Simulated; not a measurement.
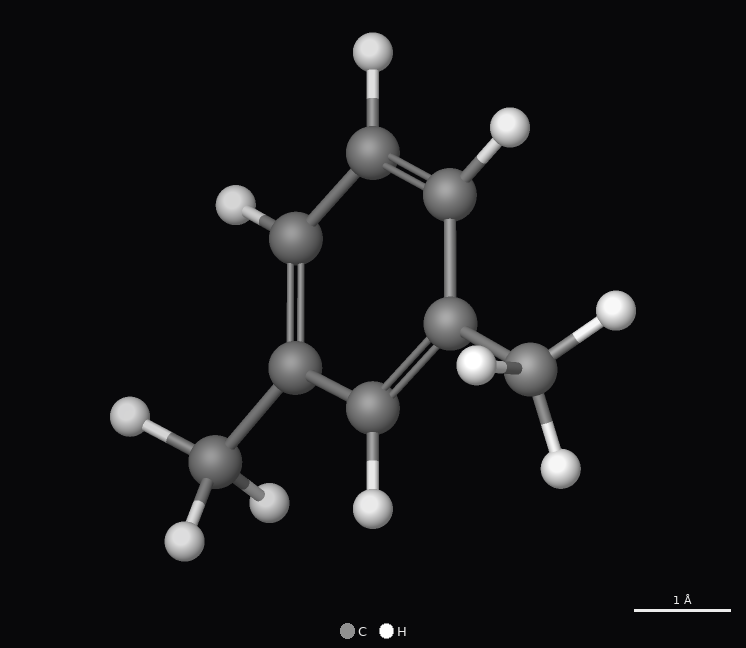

The structure as it stands in the input.

The calculation was set up as follows.

```yaml
crystal:
  periodic: [false, false, false]
  atoms:
    - {symbol: C, position_ang: [1.380698, -2.089841, -0.894745]}
    - {symbol: C, position_ang: [0.835360, -0.761311, -0.466809]}
    - {symbol: C, position_ang: [1.613055, 0.389435, -0.546010]}
    - {symbol: C, position_ang: [1.111567, 1.606665, -0.113868]}
    - {symbol: C, position_ang: [-0.173033, 1.692061, 0.398496]}
    - {symbol: C, position_ang: [-0.975549, 0.558790, 0.481175]}
    - {symbol: C, position_ang: [-2.379757, 0.645808, 0.997065]}
    - {symbol: C, position_ang: [-0.452785, -0.654423, 0.046369]}
    - {symbol: H, position_ang: [1.862625, -2.602667, -0.056298]}
    - {symbol: H, position_ang: [2.128888, -1.977795, -1.681643]}
    - {symbol: H, position_ang: [0.589997, -2.744633, -1.265949]}
    - {symbol: H, position_ang: [2.619488, 0.329438, -0.947357]}
    - {symbol: H, position_ang: [1.727548, 2.496926, -0.176853]}
    - {symbol: H, position_ang: [-0.559464, 2.648126, 0.736421]}
    - {symbol: H, position_ang: [-2.683570, -0.282314, 1.484991]}
    - {symbol: H, position_ang: [-3.084992, 0.831526, 0.180738]}
    - {symbol: H, position_ang: [-2.489955, 1.460890, 1.714714]}
    - {symbol: H, position_ang: [-1.070122, -1.546679, 0.109553]}
basis:
  gaussian: {orbitals: "6-31G*"}
hamiltonian: {xc: {name: BLYP}}
md: {timestep: 1 fs, n_steps: 30, ensemble: nvt_nose_hoover, temperature: 300, initial_velocities: maxwell_boltzmann, seed: 992}
```

Command:

```sh
dft run in.yaml --threads 2 --pin off --events-out ev --progress --plain --max-ram 32768MiB --backend cpu
```

Result (its end):

```
mean field -8454.44699918 eV, -310.6951965900 hartree, gradient 1.8e-5 eV, S^2 0.000000; 0 other end points of the search recorded, 0 dependent functions left out
the calculation of the forces begins
reference -8454.44734498 eV, -310.6952092978 hartree; 29, 29 occupied and 111, 111 virtual orbitals, 1752 factors
1752 factors; their error is unknown
mean field -8454.44699918 eV, -310.6951965900 hartree, gradient 1.7e-5 eV, S^2 0.000000; 1 other end points of the search recorded, 0 dependent functions left out
the calculation of the forces begins
reference -8454.44734498 eV, -310.6952092978 hartree; 29, 29 occupied and 111, 111 virtual orbitals, 1752 factors
md step    30: t =    30.00 fs  T =   124.4 K  F+E_penalty+E_count = -8454.44699918 eV  E_kin = 0.257293 eV  conserved = -8454.20106619 eV  (52 SCF iters)
Total energy: -8454.44734498 eV, -310.6952092978 hartree
Atom 0 at     1.425037    -2.124703    -1.005115 Å, force    -0.528420    -0.245708     1.144231 eV/Å
Atom 1 at     0.862299    -0.820907    -0.434348 Å, force     1.255778     1.300362    -0.235029 eV/Å
Atom 2 at     1.642417     0.369691    -0.502449 Å, force    -1.944433     0.620400     0.583404 eV/Å
Atom 3 at     1.138307     1.637067    -0.118873 Å, force     0.168614    -1.026016    -0.236071 eV/Å
Atom 4 at    -0.163865     1.729987     0.365356 Å, force    -1.173745    -0.149805     0.518729 eV/Å
Atom 5 at    -0.991679     0.581695     0.521132 Å, force    -0.199906    -0.619630    -0.209377 eV/Å
Atom 6 at    -2.503717     0.679829     0.993056 Å, force     0.073171     2.005684    -0.287572 eV/Å
Atom 7 at    -0.407962    -0.683899     0.125041 Å, force    -1.128429     0.340279     0.144213 eV/Å
Atom 8 at     2.134811    -2.605134    -0.278305 Å, force    -0.094763     0.307887    -0.552425 eV/Å
Atom 9 at     1.894059    -1.989517    -1.987758 Å, force     0.185088     0.031654     0.010846 eV/Å
Atom 10 at     0.593450    -2.839384    -1.105354 Å, force     0.004386    -0.159795    -0.207003 eV/Å
Atom 11 at     2.571785     0.425413    -0.959562 Å, force     2.155372    -0.507121    -0.926258 eV/Å
Atom 12 at     1.773082     2.513366    -0.273559 Å, force    -0.100407     0.110764     0.128756 eV/Å
Atom 13 at    -0.597486     2.695724     0.628125 Å, force     0.034291     0.219242     0.042370 eV/Å
Atom 14 at    -2.852136    -0.198514     1.504260 Å, force    -0.110426    -1.053042     0.103006 eV/Å
Atom 15 at    -3.259184     0.931950     0.161407 Å, force     1.085269    -0.518796     0.591687 eV/Å
Atom 16 at    -2.727223     1.509809     1.762193 Å, force     0.818708    -0.687071    -0.879193 eV/Å
Atom 17 at    -0.982603    -1.611369     0.144902 Å, force    -0.500149     0.030713     0.265686 eV/Å
Dipole moment:    -0.024260    -0.052973    -0.045875 e Å
```

The run converged.

Time and hardware: the calculation behind this (18 atoms in its input) took 87 s of wall time on 2 threads of AMD EPYC 7R13. The host was shared with other jobs. The program was a development build.
